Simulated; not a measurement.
**Single-point calculation of Na₂Hf**

The run: single-point calculation of Na₂Hf (Fd-3m, 6 atoms in the cell). Method and program: DFT, PBE, plane waves, PAW, no spin polarisation.

The structure was made by swapping elements on the sites of another compound; it need not be a known phase.

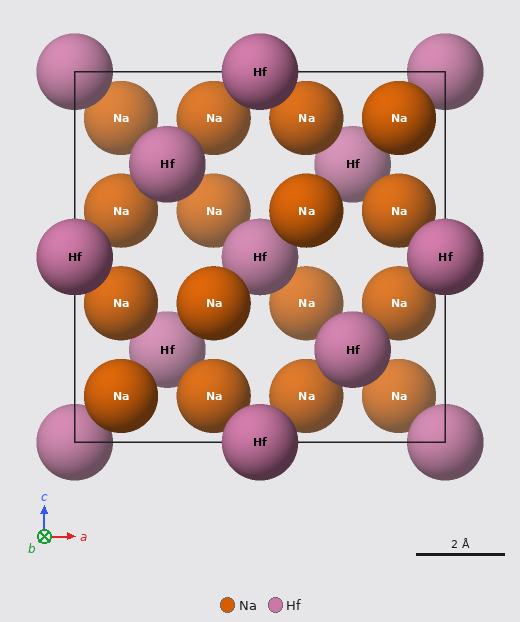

Figure 1. The structure as given in the input (spheres-only view of the cell 4 times as large as that of the calculation, set on its symmetry axes, along the b axis).

**The input**
```yaml
crystal:
  lattice:
    - [0.0, 4.2332898977, 4.2332898977]
    - [4.2332898977, 0.0, 4.2332898977]
    - [4.2332898977, 4.2332898977, 0.0]
  atoms:
    - { symbol: Na, position: [0.125, 0.125, 0.125] }
    - { symbol: Na, position: [0.625, 0.125, 0.125] }
    - { symbol: Na, position: [0.125, 0.125, 0.625] }
    - { symbol: Na, position: [0.125, 0.625, 0.125] }
    - { symbol: Hf, position: [0.5, 0.5, 0.5] }
    - { symbol: Hf, position: [0.75, 0.75, 0.75] }
basis:
  ecutwfc: 420
kpoints:
  mp_grid: { grid: [8, 8, 8] }
hamiltonian:
  xc: pbe
scf:
  occupations: { method: gaussian, width: 0.1 }
  convergence: { dr2_threshold: 1.0e-05 }
output:
  forces: true
  eigenvalues: true
  stress: true
```

Hardware: 1 thread of Intel Xeon (Sapphire Rapids), 176 GiB of memory available, shared host.

Launch command:
```bash
dft run input.yaml --threads 1 --pin off --max-ram 2560MiB --backend cpu --events-out ev --progress --plain --runs-dir out
```

**Log**
```
Warning: scf.convergence.dr2_threshold = 1e-5 eV is looser than this run's default, which is 1e-7 eV or tighter. The error in the forces grows as the threshold's square root, so leave the key out unless less accurate forces are enough
Warning: output.stress: scf.convergence.dr2_threshold = 1e-5 eV is looser than the 6e-10 eV advised for a printed stress (1e-10 eV for each atom of the cell: 6). What an SCF threshold leaves in a stress goes as its square root, and in the free energy as the threshold itself, and one threshold admits the most on a small cell: of the crystals measured, under no hybrid functional and no lock of the moments, on runs that ended without the residual-converged pass, on stresses that held no estimate of that error, the worst erred by over 100 MPa in a component at 1e-7 eV an atom and by under 5 at 1e-10. Set scf.convergence.dr2_threshold to 6e-10 eV or tighter. The threshold is an SCF's pass mark: one that does not reach it within its budget of iterations ends unconverged, or closes short of it on a stop that the run arms, and scf.convergence.dr2_threshold's page says what that costs each kind of run
Engine: dft, x86_64-unknown-linux-gnu
Pseudopotentials: kind: paw
Pseudopotential: Na, paw, valence charge 9, recommended cutoff 420 eV (normal), Na.paw
Pseudopotential: Hf, paw, valence charge 26, recommended cutoff 420 eV (normal), Hf.paw
Functional definition: PBE
  parameter kappa = 0.804
  parameter beta = 0.06672455060314922
  exchange = pbe_x(kappa = kappa, mu = beta*pi^2/3)
  correlation = pbe_c(beta = beta)
Crystal: 6 atoms, lattice volume = 151.727 Å³
Basis set: ecut = 420 eV, 2975 PW (Γ), exchange–correlation on 90×90×90 points (8 copies of the dense FFT grid, shifted against one another)
Bands: 53, of which v1, the nominal top of the filled ones, is band 44 counted from 1 (43 counted from 0)
Symmetry: 48 space group operations
Space group: Fd-3m (ITA 227), of the structure as read, at distance tolerance 5.3e-5 Å
k-points: 29 of 512
Non-local potential: Na, projectors of the file, l = 0: 3, l = 1: 2, l = 2: 1
Non-local potential: Hf, projectors of the file, l = 0: 3, l = 1: 2, l = 2: 2, l = 3: 3
PAW form: soft (Blöchl's): semilocal exchange-correlation on the pseudo side does not see the compensation charge
PAW one-centre angular grid: Na, 110 points (default); XC on 64 Gauss nodes
PAW one-centre angular grid: Hf, 590 points (default); XC on 64 Gauss nodes
Initial density: superposition of atomic densities (neutral atoms: chi_scale 0, normalization atom), corrected by the library's trained network
Initial wavefunctions: pseudopotential atomic-orbital guess
Functional: x = pbe(κ = 0.804, μ = 0.2195149727645171), c = pbe(β = 0.06672455060314922)
SCF iter   1: F=—  HF=-37383.171727 eV  |F-HF|=—  |Δ(HF+E_count)|=         —  Δρ=3.26e-3  dr2=3.38e-2  ethr=1.77e-3  ⟨swp⟩=5.3  Hψ=4534  notcnv=0
preconditioner: auto → Kerker (q_TF=auto, 2.492 Å⁻¹)  [metal: Δε(μ)=0.001 eV  Ē_g=11.098 eV  σ=0.100 eV  W_gap=0.01  n_scr=50 (ndim 8)  ℏωp=19.1 eV  f_vac=0.000  D(μ)=17.57/eV (n_scr^D=258)]
SCF iter   2: F=—  HF=-37383.170853 eV  |F-HF|=—  |Δ(HF+E_count)|=   8.74e-4  Δρ=2.03e-3  dr2=1.63e-2  ethr=3.84e-5  ⟨swp⟩=1.8  Hψ=1808  notcnv=0
SCF iter   3: F=—  HF=-37383.168533 eV  |F-HF|=—  |Δ(HF+E_count)|=   2.32e-3  Δρ=4.58e-4  dr2=6.99e-4  ethr=1.85e-5  ⟨swp⟩=2.0  Hψ=1689  notcnv=0
SCF iter   4: F=—  HF=-37383.168384 eV  |F-HF|=—  |Δ(HF+E_count)|=   1.49e-4  Δρ=3.54e-4  dr2=2.85e-4  ethr=7.95e-7  ⟨swp⟩=2.1  Hψ=2789  notcnv=0
SCF iter   5: F=—  HF=-37383.168307 eV  |F-HF|=—  |Δ(HF+E_count)|=   7.68e-5  Δρ=1.18e-4  dr2=3.93e-5  ethr=3.24e-7  ⟨swp⟩=2.0  Hψ=2105  notcnv=0
SCF iter   6: F=-37383.168296 eV  HF=-37383.168298 eV  |F-HF|=2.03e-6  |Δ(HF+E_count)|=   8.60e-6  Δρ=4.49e-5  dr2=4.22e-6  ethr=1.14e-8  ⟨swp⟩=8.4  Hψ=6079  notcnv=0
SCF 1 converged in 6 iterations: F = -37383.168296 eV  dr2 = 4.22e-6
  greatest PAW one-centre occupation: 0.999 electrons in one spin orbital (limit 2), on the Na atom at site 0 (counted from 0), in its partial waves of l = 0
SCF converged after 6 iterations
Free energy (F): -37383.168296 eV
Harris-Foulkes:  -37383.168298 eV  (|F-HF|=2.03e-6)
Internal energy: -37383.082189 eV  (E = F + TS)
E sigma→0 (E₀):  -37383.125243 eV
Entropy (-TS):   -0.086107 eV (-14.351 meV/atom)
Fermi energy:    8.049938 eV
--- Per-component energies (eV) ---
  E_band       = -1300.699659
  E_kinetic    = 1320.130865
  E_local      = -18294.328529  (includes V_loc(G=0)·N_el)
  E_nonlocal   = -2028.248907
  E_hartree    = 7866.040607
  E_xc         = -749.537134
  E_vxc        = -723.927736  (∫ρ·V_xc dr)
  E_paw        = -14904.209788  (= ΣΔE_a)
  E_vpaw       = 2693.600793  (= ΣTr[D̂ρ^β])
  E_aug_tail   = -0.000064  (compensation charges beyond the density's cutoff)
  E_ewald      = -10592.929241
  E_smearing   = -0.086107  (= −TS)
  E_closure    = 0.000000  (closes the sum)
  Σ components = -37383.168296   (vs F -37383.168296, Δ=0.00e0)
--- Forces (eV/Å), atoms counted from 1 ---
  atom   1  Na    -0.00000000     0.00000000    -0.00000000
  atom   2  Na    -0.00000000     0.00000000     0.00000000
  atom   3  Na     0.00000000    -0.00000000     0.00000000
  atom   4  Na     0.00000000     0.00000000     0.00000000
  atom   5  Hf     0.00000000    -0.00000000    -0.00000000
  atom   6  Hf    -0.00000000     0.00000000    -0.00000000
  max |Σ_I F_I| component: 1.39e-17 eV/Å
--- Stress (GPa, compression-positive) ---
        0.019521       0.000000       0.000000
        0.000000       0.019521       0.000000
       -0.000000      -0.000000       0.019521
  P = ⅓ Tr σ = 0.0195 GPa (0.195 kbar)
--- Band table (eV; the first three rows and the last of 29) ---
  k-point 0: bands = ["-54.9469", "-54.9422", "-44.1976", "-44.1735", "-44.1735", "-44.1735", "-23.5312", "-23.5312", "-23.5312", "-23.4851", "-23.4851", "-23.4851", "-16.3692", "-16.1925", "-16.1925", "-16.1925", "-16.1117", "-16.1117", "-16.0566", "-16.0566", "-16.0566", "-16.0232", "-16.0232", "-16.0232", "-4.9218", "-4.9204", "-4.9204", "-4.9204", "-4.9203", "-4.9203", "-4.9203", "-4.9164", "-4.9164", "-4.9164", "-4.9131", "-4.9131", "-4.9131", "-4.9096", "2.9275", "7.7241", "7.7241", "7.7325", "7.7325", "7.7325", "8.1062", "8.1062", "8.1062", "9.5852", "10.2102", "10.3870", "10.3870", "11.4864", "11.4864"]
  k-point 1: bands = ["-54.9467", "-54.9424", "-44.1969", "-44.1742", "-44.1735", "-44.1735", "-23.5318", "-23.5318", "-23.5308", "-23.4855", "-23.4844", "-23.4844", "-16.3629", "-16.1930", "-16.1900", "-16.1900", "-16.1103", "-16.1103", "-16.0629", "-16.0575", "-16.0575", "-16.0262", "-16.0262", "-16.0232", "-4.9217", "-4.9208", "-4.9208", "-4.9204", "-4.9203", "-4.9196", "-4.9196", "-4.9166", "-4.9166", "-4.9163", "-4.9133", "-4.9133", "-4.9131", "-4.9099", "3.0400", "7.4248", "7.6007", "7.6007", "7.8570", "7.8788", "7.8788", "8.1278", "8.1278", "9.8241", "10.3572", "10.3572", "10.4857", "10.7858", "11.3143"]
  k-point 2: bands = ["-54.9464", "-54.9427", "-44.1951", "-44.1761", "-44.1735", "-44.1735", "-23.5333", "-23.5333", "-23.5296", "-23.4867", "-23.4830", "-23.4830", "-16.3464", "-16.1947", "-16.1841", "-16.1841", "-16.1057", "-16.1057", "-16.0790", "-16.0608", "-16.0608", "-16.0334", "-16.0334", "-16.0232", "-4.9214", "-4.9209", "-4.9209", "-4.9204", "-4.9202", "-4.9189", "-4.9189", "-4.9168", "-4.9168", "-4.9161", "-4.9137", "-4.9137", "-4.9131", "-4.9105", "3.3671", "6.6429", "7.5017", "7.5017", "7.5493", "7.9996", "7.9996", "8.2380", "8.2380", "9.7963", "10.2108", "10.2108", "10.3154", "11.0194", "11.0194"]
  k-point 28: bands = ["-54.9446", "-54.9446", "-44.1856", "-44.1856", "-44.1735", "-44.1735", "-23.5392", "-23.5392", "-23.5083", "-23.5083", "-23.4771", "-23.4771", "-16.2621", "-16.2621", "-16.1563", "-16.1563", "-16.1054", "-16.1054", "-16.0838", "-16.0838", "-16.0562", "-16.0562", "-16.0434", "-16.0434", "-4.9212", "-4.9212", "-4.9204", "-4.9204", "-4.9182", "-4.9182", "-4.9178", "-4.9178", "-4.9153", "-4.9153", "-4.9152", "-4.9152", "-4.9131", "-4.9131", "5.2881", "5.2881", "6.1885", "6.1885", "8.0851", "8.0851", "8.1208", "8.1208", "9.1097", "9.1097", "9.7802", "9.7802", "10.0092", "10.0092", "12.0999"]
```

**Results in brief**

```json
{"quantity": "outcome", "value": "converged"}
{"quantity": "space group (tolerance 0.01 Å)", "value": "Fd-3m (227)"}
{"quantity": "electrons treated", "value": "88"}
{"quantity": "free energy", "value": "−37383.1683 eV"}
{"quantity": "Fermi energy", "value": "8.050 eV"}
{"quantity": "gap on the k-point mesh", "value": "none (metallic)"}
{"quantity": "pressure", "value": "0.02 GPa"}
{"quantity": "largest force (length of the vector)", "value": "under 0.001 eV/Å"}
{"quantity": "wall time", "value": "11 s"}
{"quantity": "peak memory", "value": "0.53 GiB"}
```

Settings chosen away from the usual ones: scf.convergence.dr2_threshold set to 1e-05. These settings are looser than, or depart from, a standard set-up, so the numbers are not reference values for this system. The program warns: the SCF threshold is loose for the printed forces; the SCF threshold is looser than advised for the printed stress. Spin–orbit coupling is left out, which matters for Hf.
